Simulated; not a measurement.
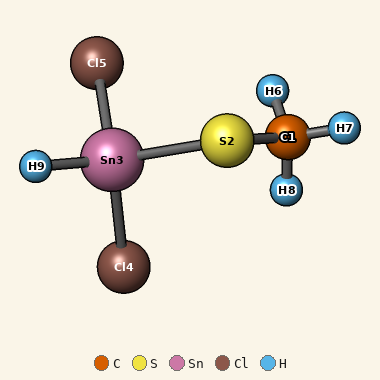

The system is CH₄Cl₂SSn (SMILES C[S][SnH]([Cl])[Cl]) with the probe K+; the picture shows it without the atoms that are moved over the map. The probe is moved over the molecule's main plane. Coordinates scanned: (1) x of the probe's K atom; (2) y of the probe's K atom. Nothing is relaxed (molecule and probe rigid). Grid: 13 × 11 points. At 34 points there is no value (left out of the scan, as a rule where atoms come close). Points are written as (first, second). All energies are given in kJ/mol relative to molecule and probe far apart, each relaxed in its own basis (no counterpoise correction). Energies and slopes of some neighbouring points disagree (a jump in structure or state, or too coarse a mesh). All numbers below come from RKS PBE0-D4/def2-SVP.

Range: x of the probe's K atom from −6.90 to 6.90 Å; y of the probe's K atom from −5.75 to 5.75 Å.

What will the energy surface look like?

The lowest grid point is at (−1.15 Å, −3.45 Å) [nearest 1 H at 2.95 Å], −62 kJ/mol from molecule and probe far apart, each relaxed in its own basis (no counterpoise correction). The highest grid point, (−1.15 Å, −2.30 Å) [nearest 1 H at 2.03 Å], lies 179 kJ/mol above the lowest.

```tsv
y of the probe's K atom ↓, x of the probe's K atom →	−6.90	−5.75	−4.60	−3.45	−2.30	−1.15	0.00	1.15	2.30	3.45	4.60	5.75	6.90
5.75	0	−1	−4	−8	−15	−26	−37	−42	−40	−31	−20	−12	−8
4.60	0	−3	−9	−20	−36	−53	−56	−50	−56	−52	−36	−19	−10
3.45	−1	−6	−20	−40	−49	−61	–	–	–	−32	−51	−28	−13
2.30	−2	−12	−24	−29	47	115	–	–	–	–	−54	−34	−15
1.15	−3	−16	−11	–	–	–	–	–	–	–	−53	−36	−16
0.00	−4	−16	22	–	–	–	–	–	–	27	−52	−35	−16
−1.15	−3	−16	−11	–	–	–	–	–	–	–	−53	−36	−16
−2.30	−2	−12	−24	−29	53	117	–	–	–	–	−55	−35	−16
−3.45	−1	−7	−20	−40	−49	−62	–	–	–	−31	−51	−28	−13
−4.60	0	−3	−9	−20	−36	−53	−56	−51	−56	−52	−36	−19	−10
−5.75	0	−1	−4	−8	−15	−26	−36	−42	−40	−31	−20	−12	−8
```

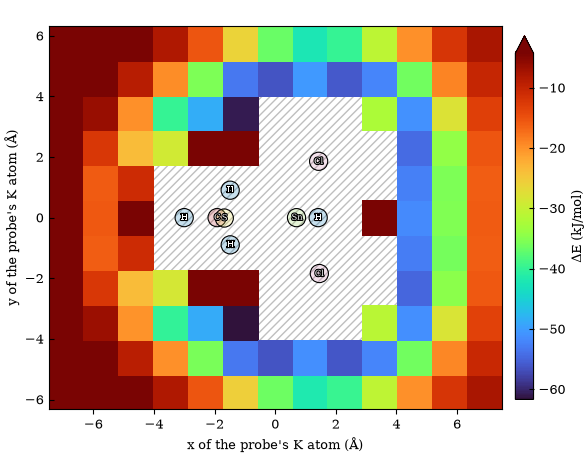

Drawn: one coloured cell a grid point, labelled circles for the molecule's atoms, projected on the plane, one colour for all values above the top of the scale, hatched blanks where no value was computed.

Each point was launched as `dft run input.yaml --threads 1 --pin off --max-ram 2560MiB --backend cpu --events-out ev --progress --plain --runs-dir out`. Time for the 109 points that were run: 25 min on 1 thread of Arm Neoverse V2, with other jobs on the host.
